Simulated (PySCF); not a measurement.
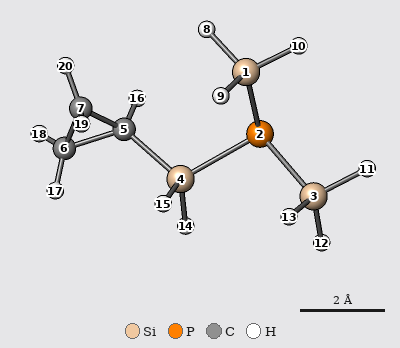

This is the input geometry for a relaxation of C₃H₁₃PSi₃. A ball-and-stick model, seen at a tilt.

The start comes from GFN2-xTB. Its atoms were then displaced at random by about 0.01 Å.

All numbers below come from PySCF, PBE0-D3(BJ)/def2-SVP geometry optimisation, gas phase.

```xyz
20

Si    1.9922    1.2228    0.7569
P     1.6816   -0.4011   -0.7208
Si    2.6222   -2.1246    0.2902
Si   -0.4320   -0.8877   -0.4438
C    -1.4669    0.5958   -1.0040
C    -2.9660    0.5636   -0.9041
C    -2.1826    1.4408    0.0194
H     1.3035    2.4294    0.2137
H     1.4275    0.9378    2.0974
H     3.4078    1.4811    0.8704
H     4.0653   -1.8409    0.3632
H     2.3758   -3.3012   -0.5106
H     2.1014   -2.3335    1.6442
H    -0.7559   -2.0610   -1.2702
H    -0.8106   -1.2380    0.9514
H    -1.0618    1.1595   -1.8336
H    -3.4136   -0.3193   -0.4932
H    -3.5507    1.0189   -1.6861
H    -2.1307    1.1549    1.0626
H    -2.2575    2.5180   -0.1322
```

Question: Predict the outcome.

Answer: The largest move after the best rigid fit is that of H19, 0.57 Å. Largest moves by element: H 0.57 Å, C 0.29 Å, Si 0.28 Å, P 0.19 Å. Some distances before and after: P2–Si4 2.187 → 2.264 Å, Si1–H10 1.443 → 1.495 Å, Si3–H12 1.444 → 1.494 Å, P2–Si3 2.208 → 2.256 Å. Among the angles between lasting bonds that change: Si1–P2–Si3 101.9° → 96.8°, Si1–P2–Si4 102.4° → 97.6°, Si3–P2–Si4 100.4° → 97.2°. The energy falls by 21.8 kJ/mol in 8 geometry steps.

The structure at the end:

```xyz
20

Si    1.7646    1.2120    0.7333
P     1.7556   -0.3581   -0.8877
Si    2.5979   -2.0371    0.3622
Si   -0.4247   -0.9454   -0.7210
C    -1.4942    0.5307   -1.1063
C    -2.9222    0.5835   -0.6168
C    -1.9009    1.4810   -0.0035
H     1.2308    2.4905    0.1776
H     0.9582    0.8264    1.9347
H     3.1821    1.4212    1.1606
H     4.0626   -1.8077    0.5448
H     2.3881   -3.3186   -0.3773
H     1.9546   -2.1466    1.7097
H    -0.6437   -2.0677   -1.6849
H    -0.7729   -1.4255    0.6574
H    -1.3112    0.9941   -2.0826
H    -3.3015   -0.2526   -0.0206
H    -3.6672    1.0231   -1.2856
H    -1.5740    1.2648    1.0185
H    -1.9331    2.5474   -0.2417
```

The end point in the same view:

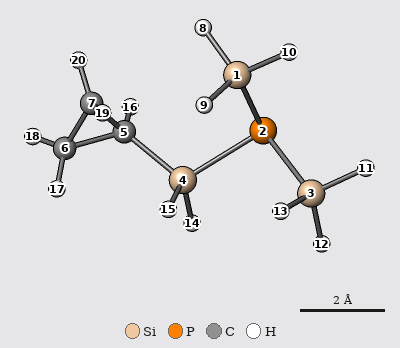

Time and hardware: the PBE0-D3(BJ)/def2-SVP geometry optimisation behind this (20 atoms in its input) needed 1.8 min (wall time) on one thread of Intel Xeon 6975P-C, with a peak memory of 0.79 GiB. The host was shared with other jobs, which can slow a run.
